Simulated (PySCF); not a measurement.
# C2H6ClSi4 (doublet): what the fields show

```csv
atom,x (Å),y (Å),z (Å)
C,3.5652,-0.8922,-0.7103
C,2.5298,-0.5030,-0.2242
Si,1.0460,0.1247,0.6725
Si,-0.7919,-1.3414,0.9828
Si,-2.1234,0.2521,-0.1090
Si,-0.2968,1.6938,-0.4677
Cl,-0.4509,3.4100,0.6900
H,4.4487,-1.2386,-1.1655
H,-0.7777,-2.6914,0.4050
H,-1.0526,-1.5987,2.4075
H,-3.2623,0.7626,0.6582
H,-2.7119,-0.2560,-1.3529
H,-0.1266,2.2786,-1.8043
```

Geometry: GFN2-xTB.

The calculation used UKS B3LYP, pcH-1 on C Cl H Si, non-relativistic, mean-field spin-orbit, GIAO (PySCF).

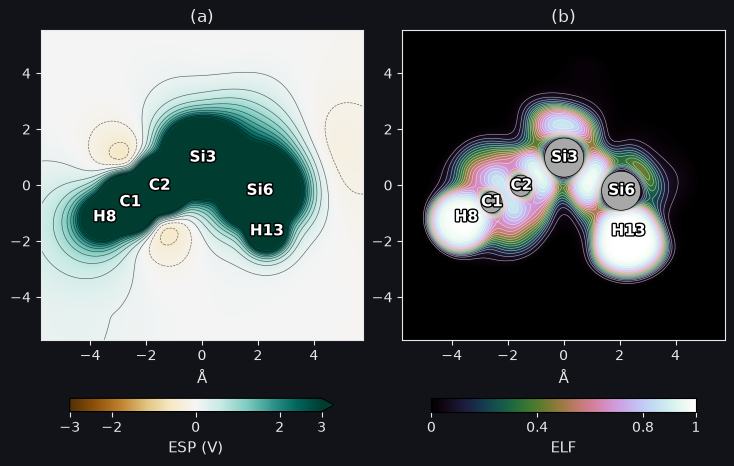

Figure 1. (a) electrostatic potential; (b) electron localisation function on the plane of atoms Si3, Si6 and H13. Grey discs cover the atomic cores in the ELF map.

> Describe what can be read from this map.

- Atoms in the plane: C, Si and H.
- C–C (1.21 Å): the ELF peaks at about 0.85 between the atoms (a short, multiple covalent bond).
- C–Si (1.84 Å): the ELF peaks at about 0.95 between the atoms, as expected for localised, covalent bonding.
- Si–Si (2.36 Å): the ELF peaks at about 0.95 between the atoms; a shared electron pair.
- C–H (1.05 Å): the ELF climbs to about 1 towards the hydrogen, as it does in any bond to H; a covalent bond by its length.
- Si–H (1.47 Å): the ELF climbs to about 1 towards the hydrogen.
- In this plane, outside the dense part of the molecule, the potential is most negative (−0.5 V) near C1.

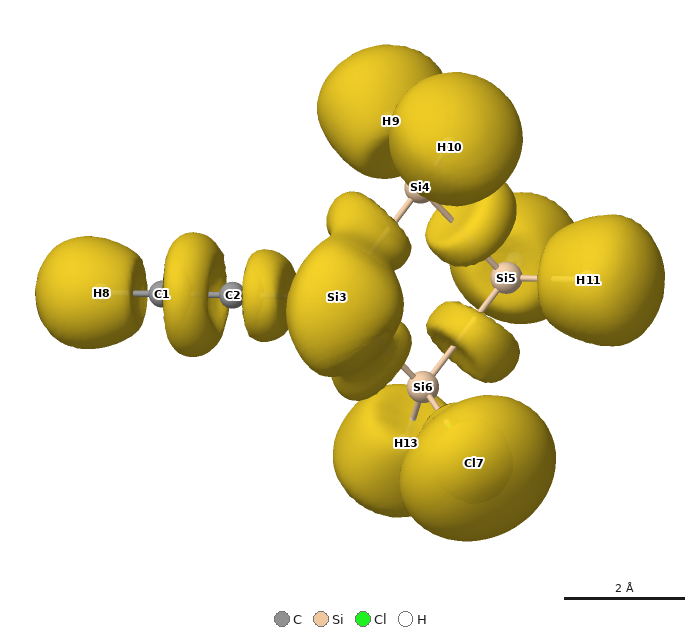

Figure 2. Isosurface of the electron localisation function at 0.75 (yellow), seen across its widest extent. Core shells and regions of very low density are left out.

> What do the ELF domains correspond to?

The ELF exceeds this value in one region between bonded C–C atoms (shared pairs), one region between bonded C–Si atoms (shared pairs), two regions between bonded Si–Si atoms (shared pairs), six regions around hydrogen nuclei, one region on Cl in which the atom's valence shell and bonds are merged and one region on Si in which the atom's valence shell and bonds are merged.

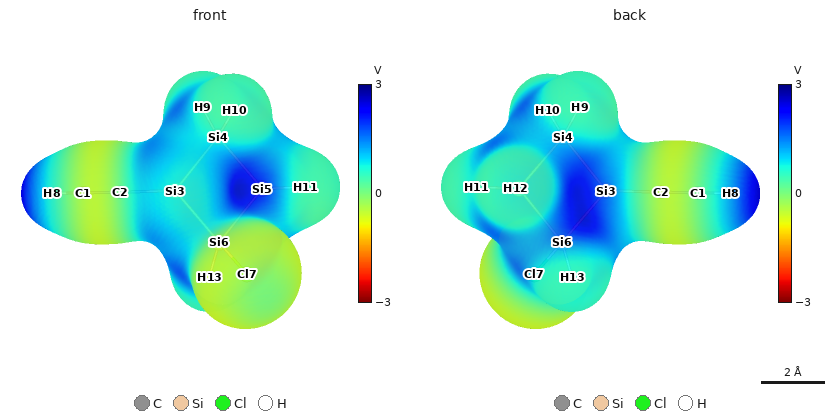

Figure 3. The molecular electrostatic potential painted on the density surface at 0.004 e/bohr³, seen from the front and from behind; the colour scale runs from red (negative) to blue (positive).

> Which sites attract a positive test charge, and which a negative one?

A positive charge is drawn to the negative regions and a negative charge to the positive ones. The most negative region (about −0.6 V, or −14 kcal/mol for a unit charge) lies over Cl7, the most positive (about +2.5 V, or +58 kcal/mol for a unit charge) over the H and Si atoms.

Run time: the PySCF run behind this (13 atoms in its input) took 3.9 min (wall time) on one thread of Intel Xeon at 2.5 GHz, with a peak memory of 1.1 GiB. The host was shared with other jobs, which can slow a run.
